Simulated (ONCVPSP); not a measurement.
# An ONCV potential for selenium, from input to tests

Task: generate the file, and judge it by its errors in other configurations, its logarithmic derivatives, its ghosts and its cutoff.

The numbers are computed with ONCVPSP 4.0.1.1 (patched build) (PBE, scalar-relativistic, spin-unpolarised reference atom).

## (1) The atom and the settings

The settings as typed:

```json
{"element": "selenium (Se, Z = 34)", "type": "optimised norm-conserving Vanderbilt (ONCV)", "frozen core": "[Ar]", "valence charge": "16", "reference configuration": "3d10 4s2 4p4", "partial waves": "4s: rc 1.65 bohr, ncon 4, nbas 8, qcut 3.2 1/bohr, 1 projector; 4p: rc 1.35 bohr, ncon 3, nbas 6, qcut 7.4 1/bohr, 2 projectors, debl 2.6 Ha; 3d: rc 1.15 bohr, ncon 3, nbas 8, qcut 15.3 1/bohr, 2 projectors, debl 0.5 Ha", "local potential": "polynomial inside 0.90 bohr (lpopt 5, dvloc0 0 Ha)", "core correction": "Teter function, fcfact 1.75, rcfact 1.7"}
```

An earlier all-electron run gives the scale for the radii.

All-electron outer shells of the reference configuration (PBE, scalar-relativistic, ld1.x):

```tsv
shell	level (eV)	outermost node (bohr)	outermost maximum (bohr)
3s	-213.51	0.24	0.50
3p	-152.98	0.21	0.50
3d	-53.12	–	0.45
4s	-17.29	0.70	1.51
4p	-6.51	0.74	1.82
```

## (2) Generation

File Se.dat:

```
# ATOM AND REFERENCE CONFIGURATION
# atsym  z   nc   nv     iexc    psfile
  Se 34.00    5    3        4      upf
#
#   n    l    f
    1    0    2.00
    2    0    2.00
    2    1    6.00
    3    0    2.00
    3    1    6.00
    3    2   10.00
    4    0    2.00
    4    1    4.00
#
# PSEUDOPOTENTIAL AND OPTIMIZATION
# lmax
    2
#
#   l,   rc,      ep,       ncon, nbas, qcut
    0    1.65    0.00    4    8    3.20
    1    1.35    0.00    3    6    7.40
    2    1.15    0.00    3    8   15.30
#
# LOCAL POTENTIAL
# lloc, lpopt,  rc(5),   dvloc0
    4    5    0.90    0.00
#
# VANDERBILT-KLEINMAN-BYLANDER PROJECTORs
# l, nproj, debl
    0    1    1.50
    1    2    2.60
    2    2    0.50
#
# MODEL CORE CHARGE
# icmod, fcfact, rcfact
    3    1.75    1.70
#
# LOG DERIVATIVE ANALYSIS
# epsh1, epsh2, depsh
   -3.00    5.00    0.02
#
# OUTPUT GRID
# rlmax, drl
    6.00    0.01
#
# TEST CONFIGURATIONS
# ncnf
    4
# nvcnf
#   n    l    f
    3
    3    2   10.00
    4    0    2.00
    4    1    3.00
#
    3
    3    2   10.00
    4    0    2.00
    4    1    2.00
#
    3
    3    2   10.00
    4    0    2.00
    4    1    1.00
#
    3
    3    2    9.00
    4    0    2.00
    4    1    5.00
#
```

Command:

```
$ oncvpsp.x < Se.dat > Se.out
```

The output, Se.out (without the consistency checks and plot data):

```text
ONCVPSP  (Optimized Norm-Conservinng Vanderbilt PSeudopotential)
scalar-relativistic version 4.0.1.1, modified

#   n    l    f        energy (Ha)
    1    0    2.00    -4.5955541E+02
    2    0    2.00    -5.9063462E+01
    2    1    6.00    -5.1949331E+01
    3    0    2.00    -7.8464607E+00
    3    1    6.00    -5.6219110E+00
    3    2   10.00    -1.9523039E+00
    4    0    2.00    -6.3530042E-01
    4    1    4.00    -2.3929200E-01

Reference configufation results
  iterations    24
  all-electron total energy (Ha)   -2.42996348D+03

Begin loop to  construct optimized pseudo wave functions
and semi-local pseudopoentials for all angular momenta

Calculating optimized projector #   1

 for l=   0

    Fraction of norm inside rc  0.462474
    Optimizing pswf for qcut=   3.20 a_B^-1,  ecut=   5.10 Ha
    Residual kinetic energy error=  2.48D-02 Ha

    Energy error per electron        Cutoff
         Ha          eV             Ha
         0.01000     0.27211        8.21
         0.00100     0.02721       54.28
         0.00010     0.00272       65.76
         0.00001     0.00027       87.83

   Wellstate for l =  1  n =  6
     eigenvalue =   2.3607
     asymptotic potential =   2.8607
     half-point radius =  3.6718

Calculating optimized projector #   1

 for l=   1

    Fraction of norm inside rc  0.128472
    Optimizing pswf for qcut=   7.41 a_B^-1,  ecut=  27.49 Ha
    Residual kinetic energy error=  7.72D-05 Ha

    Energy error per electron        Cutoff
         Ha          eV             Ha
         0.01000     0.27211        2.97
         0.00100     0.02721       11.01
         0.00010     0.00272       26.40
         0.00001     0.00027       86.23

Calculating optimized projector #   2

 for l=   1

    Fraction of norm inside rc  0.084507
    Optimizing pswf for qcut=   7.41 a_B^-1,  ecut=  27.49 Ha
    Residual kinetic energy error=  2.47D-03 Ha

    Energy error per electron        Cutoff
         Ha          eV             Ha
         0.01000     0.27211       21.49
         0.00100     0.02721       34.22
         0.00010     0.00272       90.60

WARNING wellstate: negative energy specified for n= 4 l=  2
WARNING scattering state with energy  0.25000000
WARNING will be used for the first projector

   Wellstate for l =  2  n =  4
     eigenvalue =   0.2500
     asymptotic potential =   0.7500
     half-point radius =  5.8163

Calculating optimized projector #   1

 for l=   2

    Fraction of norm inside rc  0.932517
    Optimizing pswf for qcut=  15.29 a_B^-1,  ecut= 116.83 Ha
    Residual kinetic energy error=  2.90D-07 Ha

    Energy error per electron        Cutoff
         Ha          eV             Ha
         0.01000     0.27211       75.66
         0.00100     0.02721       88.08
         0.00010     0.00272       98.05
         0.00001     0.00027      105.90

Calculating optimized projector #   2

 for l=   2

    Fraction of norm inside rc  0.017069
    Optimizing pswf for qcut=  15.29 a_B^-1,  ecut= 116.83 Ha
    Residual kinetic energy error=  4.67D-08 Ha

    Energy error per electron        Cutoff
         Ha          eV             Ha
         0.01000     0.27211       56.07
         0.00100     0.02721       73.45
         0.00010     0.00272       87.63
         0.00001     0.00027       98.28

Construct Vanderbilt / Kleinmman-Bylander projectors

B matrix Hermiticity error, ll=   1
   1   2   -1.3412E-04

  Orthonormal projector coefficients -1.0513E+01  4.4580E+00

B matrix Hermiticity error, ll=   2
   1   2    1.8831E-04

  Orthonormal projector coefficients -1.5575E+01 -4.5541E+00

Model core correction analysis
  based on d2Exc/dn_idn_j

d2excae - all-electron derivatives

   -3.850248D-02   -5.797026D-03   -3.022863D-03
   -5.796781D-03   -3.067197D-02   -2.425275D-02
   -3.022811D-03   -2.425274D-02   -2.415246D-02

d2excps - pseudofunction derivatives with no core correction

   -5.824005D-02   -7.189305D-03   -3.088250D-03
   -7.189113D-03   -3.054849D-02   -2.442700D-02
   -3.088246D-03   -2.442734D-02   -2.429068D-02

rms 2nd derivative error    6.612720E-03

rmatch, rhocmatch    0.4565   79.4600

Teter function model core charge with specified parameters

d2excps - pseudofunction derivatives with core correction

   -4.637853D-02   -6.663035D-03   -2.965777D-03
   -6.662823D-03   -3.036741D-02   -2.433686D-02
   -2.965766D-03   -2.433718D-02   -2.424387D-02

rms 2nd derivative error    2.659450E-03

Pseudoatom total energy -126.512568

Diagnostic tests using Vanderbilt-Kleinman-Bylander pseudopotentials
  1 or more projectors used as specified by nproj input data

   l    rcore       rmatch      e in        delta e   norm test  slope test

   0   1.6518310   1.7019841  -0.6353004  -0.0000049   0.9999992   1.0000198

   1   1.3559143   1.3970828  -0.2392920  -0.0000283   1.0000034   1.0002157
run_diag: lschvkbbe ERROR   2   2   1  60  2.36070800E+00  2.07463720E+00
   1   1.3559143   1.3970828   2.3607080  -0.2860708   0.1180835   0.1515170

   2   1.1536837   1.1887121  -1.9523039  -0.0000186   1.0002459   1.0002689
   2   1.1536837   1.1887121   0.2500000   0.0000073   1.0003788   1.0003788

 Testing for bound ghosts
   n   l    E NL Schr. Eq   E Basis Diag.   E Cutoff

       0                       -4.062323     68.56  WARNING - GHOST(-)
   1   0       -0.635305       -0.632870     68.56

       1                       -3.404442     82.46  WARNING - GHOST(-)
   2   1       -0.239320       -0.185029     82.46

   3   2       -1.952323       -1.952239    259.82

 Testing for highly-localized positive-energy ghosts
       l    <radius>/rc     E Basis Diag.   E Cutoff

Test configuration 0

   n   l     f        eae           eps        diff
   1   0  2.0000 -459.55540933
   2   0  2.0000  -59.06346228
   2   1  6.0000  -51.94933099
   3   0  2.0000   -7.84646070
   3   1  6.0000   -5.62191104
   3   2 10.0000   -1.95230395   -1.95232251   -1.86D-05
   4   0  2.0000   -0.63530042   -0.63530531   -4.89D-06
   4   1  4.0000   -0.23929200   -0.23932032   -2.83D-05

    Total energies and differences
      AE_ref= -2.42996348D+03  AE_tst= -2.42996348D+03  dif=  0.00D+00
      PS_ref= -1.26512568D+02  PS_tst= -1.26512568D+02  dif=  1.24D-12
      PSP excitation error= -1.24D-12

Test configuration 1

   n   l     f        eae           eps        diff
   1   0  2.0000 -459.94626711
   2   0  2.0000  -59.45124352
   2   1  6.0000  -52.33751397
   3   0  2.0000   -8.23244357
   3   1  6.0000   -6.00783338
   3   2 10.0000   -2.33760164   -2.33563503    1.97D-03
   4   0  2.0000   -0.98705246   -0.98705901   -6.55D-06
   4   1  3.0000   -0.56618812   -0.56626294   -7.48D-05

    Total energies and differences
      AE_ref= -2.42996348D+03  AE_tst= -2.42956493D+03  dif=  3.99D-01
      PS_ref= -1.26512568D+02  PS_tst= -1.26113903D+02  dif=  3.99D-01
      PSP excitation error= -1.16D-04

Test configuration 2

   n   l     f        eae           eps        diff
   1   0  2.0000 -460.40626776
   2   0  2.0000  -59.90500246
   2   1  6.0000  -52.79205652
   3   0  2.0000   -8.68249154
   3   1  6.0000   -6.45771085
   3   2 10.0000   -2.78616712   -2.78046233    5.70D-03
   4   0  2.0000   -1.38307407   -1.38301982    5.42D-05
   4   1  2.0000   -0.93578866   -0.93581292   -2.43D-05

    Total energies and differences
      AE_ref= -2.42996348D+03  AE_tst= -2.42881713D+03  dif=  1.15D+00
      PS_ref= -1.26512568D+02  PS_tst= -1.25365926D+02  dif=  1.15D+00
      PSP excitation error= -3.00D-04

Test configuration 3

   n   l     f        eae           eps        diff
   1   0  2.0000 -460.92534538
   2   0  2.0000  -60.41417354
   2   1  6.0000  -53.30244946
   3   0  2.0000   -9.18567668
   3   1  6.0000   -6.96057891
   3   2 10.0000   -3.28692252   -3.27518692    1.17D-02
   4   0  2.0000   -1.81255605   -1.81209916    4.57D-04
   4   1  1.0000   -1.33821102   -1.33775182    4.59D-04

    Total energies and differences
      AE_ref= -2.42996348D+03  AE_tst= -2.42768273D+03  dif=  2.28D+00
      PS_ref= -1.26512568D+02  PS_tst= -1.24231503D+02  dif=  2.28D+00
      PSP excitation error= -3.20D-04

Test configuration 4

   n   l     f        eae           eps        diff
   1   0  2.0000 -460.07037190
   2   0  2.0000  -59.63495537
   2   1  6.0000  -52.51654875
   3   0  2.0000   -8.29030656
   3   1  6.0000   -6.05702329
   3   2  9.0000   -2.37552695   -2.40348681   -2.80D-02
   4   0  2.0000   -0.71757610   -0.72396172   -6.39D-03
   4   1  5.0000   -0.28644494   -0.28481963    1.63D-03

    Total energies and differences
      AE_ref= -2.42996348D+03  AE_tst= -2.42806456D+03  dif=  1.90D+00
      PS_ref= -1.26512568D+02  PS_tst= -1.24599109D+02  dif=  1.91D+00
      PSP excitation error= -1.45D-02
```

Wall time 3.7 s (1 thread of Neoverse-V1, shared host).

The projector energies used in the d channel were -1.952, 0.250 Ha; the program set a typed value aside.

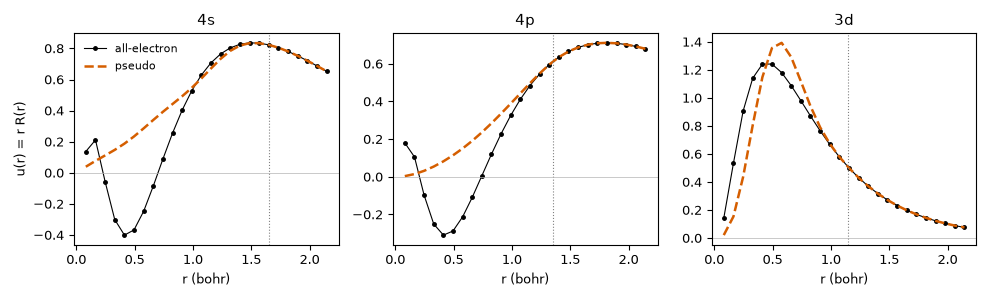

All-electron and pseudo partial waves (4s, 4p, 3d), with the matching radii dotted. The curves join 26 sampled radii, too few to resolve the innermost nodes.

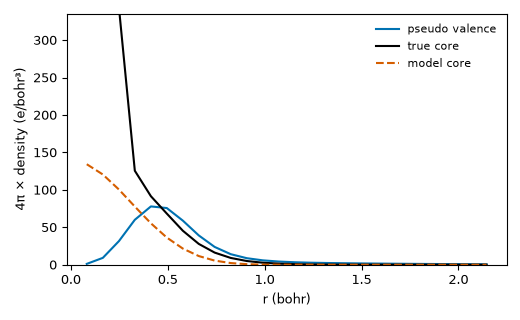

Valence density, true core and model core. The true core is left out near the nucleus, where the program caps it.

## (3) The configuration tests of the same run

Energies count from the reference configuration 3d10 4s2 4p4; the error is all-electron less pseudo.

```csv
valence configuration,charge,ΔE all-electron (eV),error AE − PS (meV)
3d10 4s2 4p3,+1,10.845,-3.2
3d10 4s2 4p2,+2,31.194,-8.2
3d10 4s2 4p1,+3,62.062,-8.7
3d9 4s2 4p5,0,51.673,-395
```

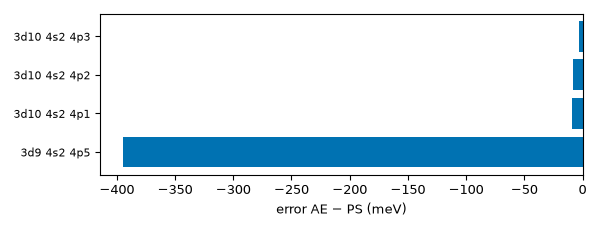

Error of the potential in each test configuration.

## (4) Scattering by logarithmic derivatives

Taken from the files of the generation run. The phase is arctan(r·R′/R) of the radial function R, unwrapped, with energies in Ha. A pole is an energy at which the radial function vanishes at the test radius. The pseudo phase is shifted by a multiple of π to meet the all-electron one at the reference energy. Levels narrower than the energy grid can be missing from the poles. The last column is the largest difference on the grid between −0.5 and +0.5 Ha.

| channel | radius (bohr) | reference (Ha) | poles AE | poles PS | window around the reference with phases within 0.05 rad (Ha) | largest difference near zero (rad) |
| --- | --- | --- | --- | --- | --- | --- |
| s | 1.67 | -0.64 | 1.70 | 1.59 | below 2.9 | 0.002 |
| p | 1.37 | -0.24 | none | none | above -2.8 | 0.000 |
| d | 1.17 | -1.95 | -1.38 | -1.38 | the whole range | 0.000 |

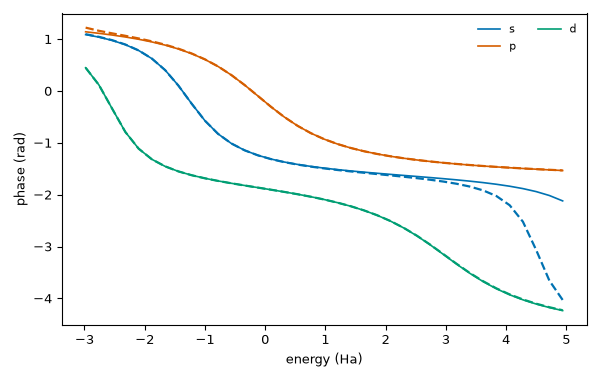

Phases by channel: all-electron solid, pseudo dashed.

## (5) Plane-wave cutoff and ghosts

Read off the output, the cutoffs (Ha) at which the residual kinetic energy of the hardest occupied pseudo-wave falls to 1 and 0.1 mHa per electron: 88 Ha and 98 Ha.

The program's own ghost test: GHOST(-) flagged for s at -110.5 eV, p at -92.6 eV; no localised positive-energy state flagged.

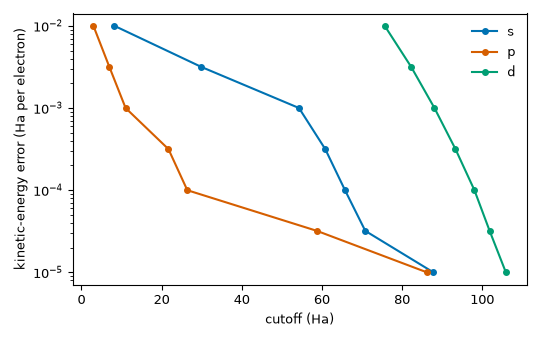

Convergence profile of the first projector's wave in each channel.

## (6) What came out

```
                                                quantity                            value
  cutoffs for 1 and 0.1 mHa per electron, occupied waves                  88 Ha and 98 Ha
                                            bound ghosts  s at -110.54 eV, p at -92.64 eV
                                          GHOST(+) flags               none at low energy
                            largest test error (AE − PS)        -395 meV, for 3d9 4s2 4p5
largest phase difference near zero energy, channels read                        0.002 rad
 rms error of d²Exc/dn², without and with the model core                6.61 and 2.66 mHa
                 projector energies reset by the program              d: -1.952, 0.250 Ha
```

What this shows: A bound ghost (s, p) makes it unfit for use: electrons can fall into a state that the atom doesn't have. The worst unpolarised test, 3d9 4s2 4p5, is off by 395 meV on 51.7 eV; by total energies transferability rates as poor. That test lies far up in energy; among those under 40 eV, nearer to bonding, the largest error is 8.2 meV. It counts as very hard, with 88 Ha needed at the looser tolerance. At the looser tolerance the 3d wave is the slowest; 4s needs 54 Ha. Near zero energy the phases of the channels with partial waves agree within 0.002 rad.
